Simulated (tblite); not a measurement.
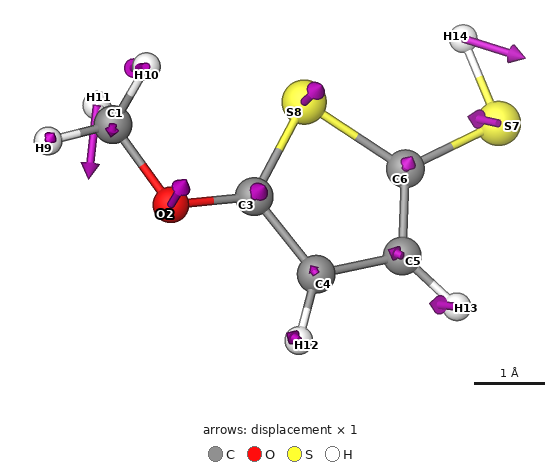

This is a relaxation of C₅H₆OS₂ (charge −1, multiplicity 2). The starting structure is drawn; purple arrows show the displacements, at their true length. The two geometries are superimposed by the best rigid fit.

Style: ball-and-stick. Shown at a tilt.

Method: GFN2-xTB geometry optimisation, gas phase (tblite). 

### Which element moves most?

Hydrogen: up to 1.09 Å, against 0.70 Å for sulfur.

### What happened in the run?

The energy falls by 17.1 kcal/mol in 138 geometry steps. H11 moves most after the best rigid fit: 1.09 Å. Largest moves by element: H 1.09 Å, S 0.70 Å, O 0.70 Å, C 0.43 Å. Some distances before and after: C6–S7 1.716 → 1.790 Å, C5–C6 1.340 → 1.402 Å, C3–C4 1.433 → 1.375 Å, C4–C5 1.440 → 1.387 Å. Bond angles that change, for instance: O2–C3–S8 130.3° → 120.8°, O2–C3–C4 118.9° → 127.1°, C5–C6–S8 114.7° → 108.8°. Among other motions, torsion angles change about O2–C3 by about 60°. The run took 1 s on 1 thread of Arm Neoverse V1 (shared host).
